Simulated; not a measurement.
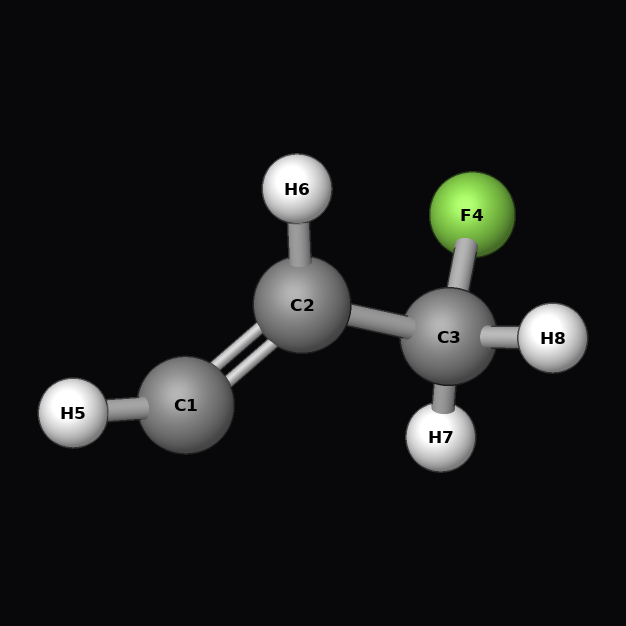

The questions are on Mulliken charges. Charge 0, doublet. Geometry: relaxed with PBE0-D4/def2-TZVP with one coordinate held away from its value at the minimum. Properties computed with UKS PBE0-D4/def2-TZVP.

Question: Which atom carries the highest charge (most positive or least negative)?

Answer: H5 (0.16 e).

Question: And the lowest?

Answer: F4 (−0.23 e).

Give the Mulliken charges atom by atom.

| atom | value (e) |
| --- | --- |
| C1 | −0.19 |
| C2 | −0.15 |
| C3 | 0.07 |
| F4 | −0.23 |
| H5 | 0.16 |
| H6 | 0.14 |
| H7 | 0.11 |
| H8 | 0.10 |

Mulliken values depend strongly on the basis set and can even reverse the polarity of a bond.

The run behind this (8 atoms in its input) took 7 s of wall time on 4 threads (processor not recorded). The program was a development build.
